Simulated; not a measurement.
# How the atoms sit in InBi

InBi in the hexagonal space group P6₃/m; a = 6.842 Å and c = 8.882 Å. The picture shows the structure after relaxing cell and atoms with PBEsol.

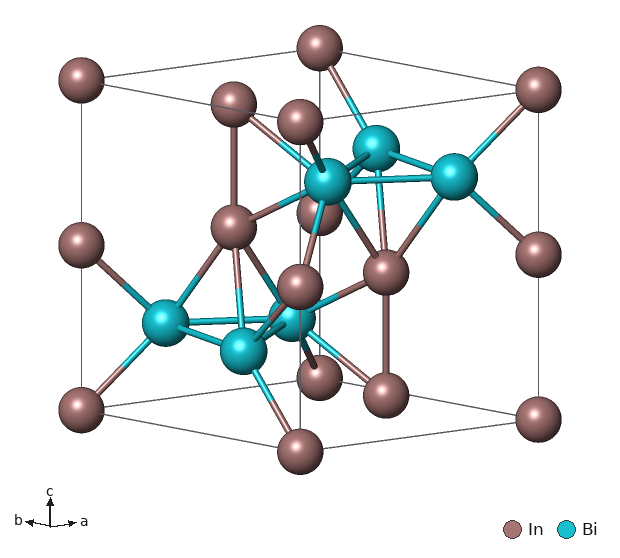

Thin lines mark the conventional cell.

Of the 6 In atoms in the cell, 4 have six Bi and one In neighbours, 3.28–3.37 Å away. The other 2 have six Bi neighbours, 3.14 Å away. Each Bi has six In and two Bi neighbours, two at 3.14 Å and six at 3.28–3.37 Å.

The conventional cell holds 6 formula units in 360.1 Å³, which makes a density of 8.96 g/cm³. This arrangement was built for the calculation; it isn't taken from a measured crystal.

The run (cell relaxation, PBEsol, InBi, 12 atoms, k-mesh 6×6×6, cutoff 420 eV) took 2.4 min on 4 threads of Intel Xeon 6975P-C (Granite Rapids), shared host.
